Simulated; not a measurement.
Geometry relaxation of AlH₂Cl₂F

- system: AlH₂Cl₂F
- method: RKS PBE-D4/6-31G*

The input holds or restrains some coordinates. It belongs to a series of runs on one base structure; here: pulled along the bonds that form and break, towards end B. Figures and captions count atoms from 1; the log counts them from 0 in places.

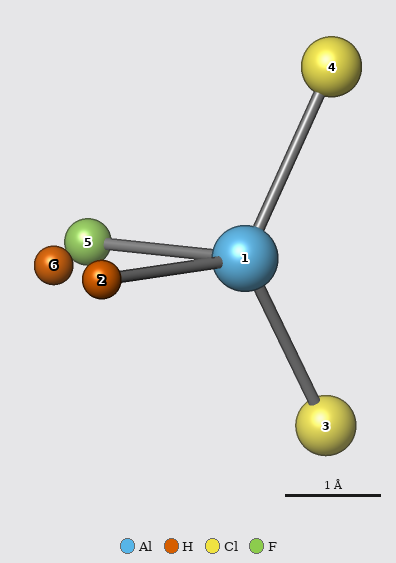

The starting structure (ball-and-stick view, seen at a tilt; atoms are numbered from 1 in the order of the input). Sticks mark near contacts.

### Input file
```yaml
crystal:
  periodic: [false, false, false]
  atoms:
    - { symbol: Al, position_ang: [0.0, 0.0, 0.0] }
    - { symbol: H, position_ang: [0.0, 0.0, 1.91] }
    - { symbol: Cl, position_ang: [1.9312, 0.0, -1.115] }
    - { symbol: Cl, position_ang: [-1.9312, 0.0, -1.115] }
    - { symbol: F, position_ang: [0.0832, -1.8866, 0.6275] }
    - { symbol: H, position_ang: [0.0446, -1.0119, 1.7645] }
basis:
  gaussian: { orbitals: "6-31G*" }
hamiltonian:
  xc: pbe
  dispersion: d4
relax:
  f_tol: 0.15
  max_steps: 25
  restrain:
    - { distance: [0, 4], at: 1.69, k: 30.0 }
    - { distance: [5, 1], at: 0.66, k: 30.0 }
    - { distance: [0, 1], at: 2.76, k: 30.0 }
    - { distance: [5, 4], at: 2.12, k: 30.0 }
```

Run on 1 thread of AMD EPYC (Zen 5), 32 GiB of memory available, shared host.

Launched with:
```bash
dft run input.yaml --threads 1 --pin off --max-ram 2048MiB --backend cpu --events-out ev --progress --plain --runs-dir out
```

### The program's output
```
The last accepted step is kept in [file] (removed where the run ends without a failure and the disk answers)
Engine: dft, x86_64-unknown-linux-gnu
Functional definition: PBE
  parameter kappa = 0.804
  parameter beta = 0.06672455060314922
  exchange = pbe_x(kappa = kappa, mu = beta*pi^2/3)
  correlation = pbe_c(beta = beta)
878 factors; their error is unknown
mean field evaluation 1: about -34373.2708 eV, gradient 3.8e1 eV
mean field evaluation 2: about -34338.0104 eV, gradient 1.4e2 eV
mean field evaluation 4: about -34376.1908 eV, gradient 9.2e0 eV
mean field evaluation 8: about -34376.3721 eV, gradient 1.1e-1 eV
mean field evaluation 16: about -34376.3722 eV, gradient 2.9e-5 eV
mean field -34376.37215244 eV, -1263.3083754602 hartree, gradient 2.9e-5 eV, S^2 0.000000; 0 other end points of the search recorded, 0 dependent functions left out
the calculation of the forces begins
reference -34376.37219489 eV, -1263.3083770201 hartree; 29, 29 occupied and 47, 47 virtual orbitals, 878 factors
relax step   1: F+E_penalty+E_count = -34376.51202330 eV  Δ(F+E_penalty+E_count) = +0.000e0 eV  max|allowed force component| = 3.541e0 eV/Å  E_restraint = 21.20412939 eV  max|allowed force component, restraints' pulls added| = 2.410e1 eV/Å  Δτ_max = 0.0000 Å  (25 SCF iters, accepted)
  distance Al 0 - F 4 = 1.9900 Å
  distance H 5 - H 1 = 1.0233 Å
  distance Al 0 - H 1 = 1.9100 Å
  distance H 5 - F 4 = 1.4350 Å
these checks for a lower state are left out or cut short: starts, cluster_reference, orbital_swaps, neighbouring_geometries, increment
878 factors; their error is unknown
mean field -34377.02398125 eV, -1263.3323297270 hartree, gradient 8.9e-6 eV, S^2 0.000000; 0 other end points of the search recorded, 0 dependent functions left out
the calculation of the forces begins
reference -34377.02402336 eV, -1263.3323312747 hartree; 29, 29 occupied and 47, 47 virtual orbitals, 878 factors
relax step   2: F+E_penalty+E_count = -34377.15831635 eV  Δ(F+E_penalty+E_count) = -6.463e-1 eV  max|allowed force component| = 4.419e0 eV/Å  E_restraint = 7.67637549 eV  max|allowed force component, restraints' pulls added| = 1.384e1 eV/Å  Δτ_max = 0.1949 Å  (32 SCF iters, accepted)
  distance Al 0 - F 4 = 1.8994 Å
  distance H 5 - H 1 = 0.8368 Å
  distance Al 0 - H 1 = 2.2577 Å
  distance H 5 - F 4 = 1.6906 Å
these checks for a lower state are left out or cut short: starts, cluster_reference, orbital_swaps, neighbouring_geometries, increment
878 factors; their error is unknown
mean field evaluation 32: about -34377.7221 eV, gradient 1.0e-5 eV
mean field -34377.72213558 eV, -1263.3579864254 hartree, gradient 1.0e-5 eV, S^2 0.000000; 0 other end points of the search recorded, 0 dependent functions left out
the calculation of the forces begins
reference -34377.72217822 eV, -1263.3579879926 hartree; 29, 29 occupied and 47, 47 virtual orbitals, 878 factors
relax step   3: F+E_penalty+E_count = -34377.85764416 eV  Δ(F+E_penalty+E_count) = -6.993e-1 eV  max|allowed force component| = 3.412e0 eV/Å  E_restraint = 1.17226428 eV  max|allowed force component, restraints' pulls added| = 6.903e0 eV/Å  Δτ_max = 0.1948 Å  (31 SCF iters, accepted)
  distance Al 0 - F 4 = 1.7630 Å
  distance H 5 - H 1 = 0.7134 Å
  distance Al 0 - H 1 = 2.5364 Å
  distance H 5 - F 4 = 1.9787 Å
these checks for a lower state are left out or cut short: starts, cluster_reference, orbital_swaps, neighbouring_geometries, increment
878 factors; their error is unknown
mean field -34378.14718130 eV, -1263.3736065676 hartree, gradient 1.6e-5 eV, S^2 0.000000; 0 other end points of the search recorded, 0 dependent functions left out
the calculation of the forces begins
reference -34378.14722412 eV, -1263.3736081411 hartree; 29, 29 occupied and 47, 47 virtual orbitals, 878 factors
relax step   4: F+E_penalty+E_count = -34378.28118659 eV  Δ(F+E_penalty+E_count) = -4.235e-1 eV  max|allowed force component| = 2.218e0 eV/Å  E_restraint = 0.03949692 eV  max|allowed force component, restraints' pulls added| = 1.255e0 eV/Å  Δτ_max = 0.1942 Å  (30 SCF iters, accepted)
  distance Al 0 - F 4 = 1.6657 Å
  distance H 5 - H 1 = 0.7004 Å
  distance Al 0 - H 1 = 2.7420 Å
  distance H 5 - F 4 = 2.1109 Å
these checks for a lower state are left out or cut short: starts, cluster_reference, orbital_swaps, neighbouring_geometries, increment
878 factors; their error is unknown
mean field -34378.37598546 eV, -1263.3820149654 hartree, gradient 1.5e-5 eV, S^2 0.000000; 0 other end points of the search recorded, 0 dependent functions left out
the calculation of the forces begins
reference -34378.37602754 eV, -1263.3820165120 hartree; 29, 29 occupied and 47, 47 virtual orbitals, 878 factors
relax step   5: F+E_penalty+E_count = -34378.51065907 eV  Δ(F+E_penalty+E_count) = -2.295e-1 eV  max|allowed force component| = 1.823e0 eV/Å  E_restraint = 0.04584824 eV  max|allowed force component, restraints' pulls added| = 1.032e0 eV/Å  Δτ_max = 0.1949 Å  (30 SCF iters, accepted)
  distance Al 0 - F 4 = 1.6921 Å
  distance H 5 - H 1 = 0.7090 Å
  distance Al 0 - H 1 = 2.7828 Å
  distance H 5 - F 4 = 2.1315 Å
these checks for a lower state are left out or cut short: starts, cluster_reference, orbital_swaps, neighbouring_geometries, increment
878 factors; their error is unknown
mean field -34378.38067297 eV, -1263.3821872283 hartree, gradient 1.5e-5 eV, S^2 0.000000; 0 other end points of the search recorded, 0 dependent functions left out
the calculation of the forces begins
reference -34378.38071502 eV, -1263.3821887735 hartree; 29, 29 occupied and 47, 47 virtual orbitals, 878 factors
relax step   6: F+E_penalty+E_count = -34378.51558308 eV  Δ(F+E_penalty+E_count) = -4.924e-3 eV  max|allowed force component| = 1.827e0 eV/Å  E_restraint = 0.04425203 eV  max|allowed force component, restraints' pulls added| = 9.557e-1 eV/Å  Δτ_max = 0.0088 Å  (26 SCF iters, accepted)
  distance Al 0 - F 4 = 1.6911 Å
  distance H 5 - H 1 = 0.7088 Å
  distance Al 0 - H 1 = 2.7812 Å
  distance H 5 - F 4 = 2.1309 Å
these checks for a lower state are left out or cut short: starts, cluster_reference, orbital_swaps, neighbouring_geometries, increment
878 factors; their error is unknown
mean field -34378.41162907 eV, -1263.3833248438 hartree, gradient 1.6e-5 eV, S^2 0.000000; 0 other end points of the search recorded, 0 dependent functions left out
the calculation of the forces begins
reference -34378.41167083 eV, -1263.3833263787 hartree; 29, 29 occupied and 47, 47 virtual orbitals, 878 factors
relax step   7: F+E_penalty+E_count = -34378.54857803 eV  Δ(F+E_penalty+E_count) = -3.299e-2 eV  max|allowed force component| = 1.553e0 eV/Å  E_restraint = 0.04861366 eV  max|allowed force component, restraints' pulls added| = 4.517e-2 eV/Å  Δτ_max = 0.0636 Å  (26 SCF iters, accepted)
  distance Al 0 - F 4 = 1.6761 Å
  distance H 5 - H 1 = 0.7148 Å
  distance Al 0 - H 1 = 2.7598 Å
  distance H 5 - F 4 = 2.1268 Å
878 factors; their error is unknown
mean field evaluation 64: about -34378.4116 eV, gradient 1.6e-5 eV
```

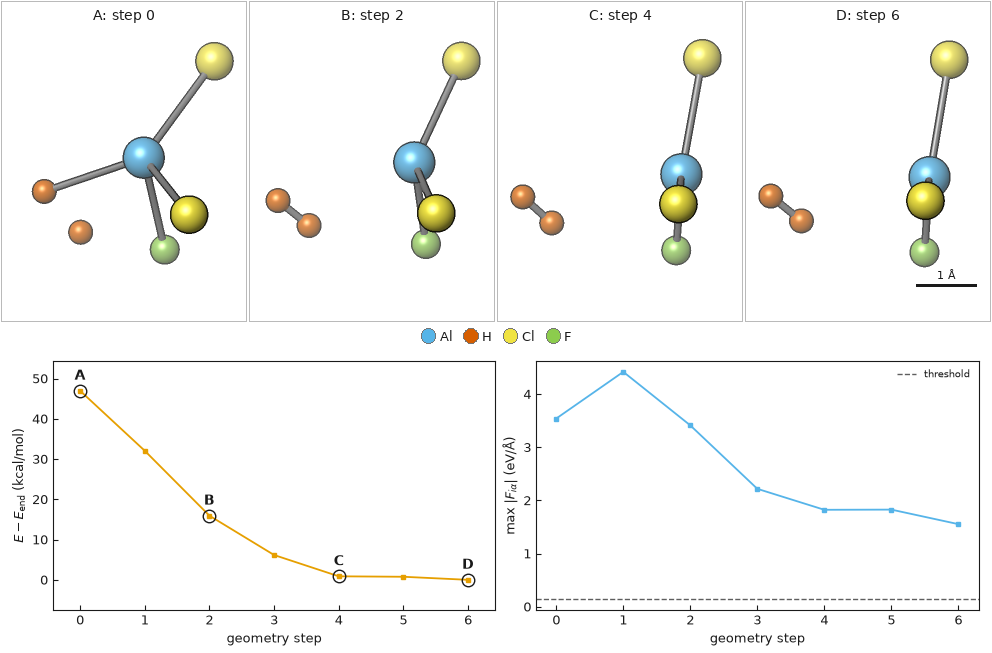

Frames of the restrained relaxation (ball-and-stick view, seen at a tilt) above the curves, on which the letters mark them (the first geometry is step 0 here and step 1 in the log).

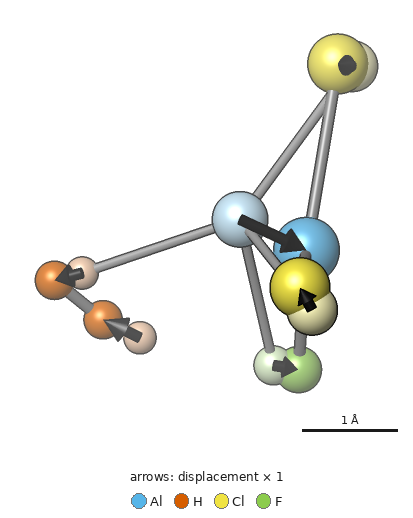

Start (faint) and end (solid) with the displacements as black arrows, at true length (ball-and-stick view, seen at a tilt). The two geometries are laid on each other by the best rigid fit. The atom that moves furthest after the best rigid fit is Al1 (0.79 Å). Largest moves by element: Al 0.79 Å, H 0.44 Å, F 0.27 Å, Cl 0.27 Å. Among the contacts that change: Al1–H2 1.910 → 2.760 Å, Al1–F5 1.990 → 1.676 Å, H2–H6 1.023 → 0.715 Å, Al1–Cl3 2.230 → 2.090 Å. New bonds form: H2–H6 (1.02 → 0.71 Å). Among the angles that change: Cl3–Al1–F5 97.0° → 120.3°, Cl4–Al1–F5 101.2° → 120.5°. The energy falls by 47.0 kcal/mol in 6 geometry steps. The largest force component goes from 3.5 to 1.6 eV/Å. (Atoms are counted from 1 in the order of the input.)

```
mean field -34378.41162907 eV, -1263.3833248438 hartree, gradient 1.6e-5 eV, S^2 0.000000; 1 other end points of the search recorded, 0 dependent functions left out
the calculation of the forces begins
reference -34378.41167083 eV, -1263.3833263787 hartree; 29, 29 occupied and 47, 47 virtual orbitals, 878 factors
Total energy: -34378.54861980 eV, -1263.3883591604 hartree
Atom 0 at     0.023064    -0.631802    -0.452808 Å, force    -0.004019    -0.318813     0.191874 eV/Å
Atom 1 at     0.012919     0.004447     2.232585 Å, force    -0.028537     1.553331     0.498020 eV/Å
Atom 2 at     1.811361     0.256361    -1.069950 Å, force     0.029000    -0.021614     0.040124 eV/Å
Atom 3 at    -1.791065     0.218087    -1.050989 Å, force    -0.016038    -0.031470     0.045165 eV/Å
Atom 4 at     0.045553    -2.071542     0.405055 Å, force    -0.007254     0.205781    -0.388226 eV/Å
Atom 5 at     0.025968    -0.674051     2.008107 Å, force     0.026848    -1.387216    -0.386958 eV/Å
Dipole moment:    -0.000439     0.022966     0.082812 e Å
```

### Trajectory as extended XYZ (Å, eV, eV/Å), 7 frames, from step=1 to step=7
```
6
Properties=species:S:1:pos:R:3:forces:R:3 step=1 energy=-34376.51202
Al    0.0000    0.0000    0.0000    0.1625  -3.5410  -0.8427
H     0.0000    0.0000    1.9100    0.0322  -0.6414  -0.3361
Cl    1.9312    0.0000   -1.1150   -1.3349   0.5946   0.9266
Cl   -1.9312    0.0000   -1.1150    1.3597   0.5118   0.9913
F     0.0832   -1.8866    0.6275   -0.1861   2.2748   0.4177
H     0.0446   -1.0119    1.7645   -0.0334   0.8012  -1.1568
6
Properties=species:S:1:pos:R:3:forces:R:3 step=2 energy=-34377.15832
Al    0.0038   -0.1032   -0.1629    0.1548  -4.4190   0.0071
H     0.0028   -0.0628    2.0945    0.0228  -0.4680  -0.2034
Cl    1.9285    0.0064   -1.1143   -0.7003   0.7136   0.4424
Cl   -1.9271    0.0052   -1.1129    0.7875   0.6068   0.5485
F     0.0816   -1.8787    0.5075   -0.2205   2.5330  -0.7616
H     0.0381   -0.8653    1.8600   -0.0443   1.0336  -0.0330
6
Properties=species:S:1:pos:R:3:forces:R:3 step=3 energy=-34377.85764
Al    0.0080   -0.2384   -0.3031    0.0571  -3.4118   0.1340
H     0.0037   -0.0802    2.2283   -0.0829   1.9086   0.7161
Cl    1.9245    0.0241   -1.1123   -0.0765   0.7502   0.0464
Cl   -1.9202    0.0201   -1.1079    0.2353   0.6156   0.1811
F     0.0782   -1.8681    0.3656   -0.2022   1.6889  -0.4970
H     0.0336   -0.7559    2.0015    0.0692  -1.5515  -0.5805
6
Properties=species:S:1:pos:R:3:forces:R:3 step=4 energy=-34378.28119
Al    0.0118   -0.3969   -0.4152    0.0713  -0.9964  -0.3950
H     0.0033   -0.0555    2.3055   -0.0957   2.2180   0.8092
Cl    1.9323    0.0886   -1.1191   -0.2556   0.4689   0.0480
Cl   -1.9180    0.0720   -1.1052    0.2771   0.3950   0.0994
F     0.0656   -1.8883    0.3247   -0.0854  -0.0903   0.1223
H     0.0329   -0.7184    2.0814    0.0883  -1.9953  -0.6838
6
Properties=species:S:1:pos:R:3:forces:R:3 step=5 energy=-34378.51066
Al    0.0213   -0.5810   -0.4786    0.0706  -0.7048   0.3282
H     0.0030   -0.0077    2.2445   -0.0675   1.8235   0.5438
Cl    1.8725    0.2224   -1.0866   -0.3255  -0.0241   0.0822
Cl   -1.8495    0.1872   -1.0591    0.2803  -0.0092   0.0682
F     0.0497   -2.0289    0.3966   -0.0215   0.5473  -0.5867
H     0.0307   -0.6904    2.0553    0.0636  -1.6327  -0.4357
6
Properties=species:S:1:pos:R:3:forces:R:3 step=6 energy=-34378.51558
Al    0.0214   -0.5877   -0.4755    0.0705  -0.6667   0.3170
H     0.0018   -0.0069    2.2443   -0.0736   1.8269   0.5544
Cl    1.8654    0.2269   -1.0859   -0.2957  -0.0325   0.0826
Cl   -1.8422    0.1921   -1.0585    0.2489  -0.0165   0.0681
F     0.0493   -2.0352    0.3985   -0.0198   0.5286  -0.5756
H     0.0322   -0.6876    2.0491    0.0696  -1.6399  -0.4465
6
Properties=species:S:1:pos:R:3:forces:R:3 step=7 energy=-34378.54858
Al    0.0231   -0.6318   -0.4528   -0.0040  -0.3188   0.1919
H     0.0129    0.0044    2.2326   -0.0285   1.5533   0.4980
Cl    1.8114    0.2564   -1.0699    0.0290  -0.0216   0.0401
Cl   -1.7911    0.2181   -1.0510   -0.0160  -0.0315   0.0452
F     0.0456   -2.0715    0.4051   -0.0073   0.2058  -0.3882
H     0.0260   -0.6741    2.0081    0.0268  -1.3872  -0.3870
```

### Key numbers

| quantity | value |
| --- | --- |
| outcome | converged under the restraints of the input |
| total energy | −34378.5486 eV |
| mean-field energy | −34378.4117 eV |
| largest force (length of the vector) at the end, held atoms and coordinates included | 1.631 eV/Å |
| wall time | 6 s |
| peak memory | 0.16 GiB |
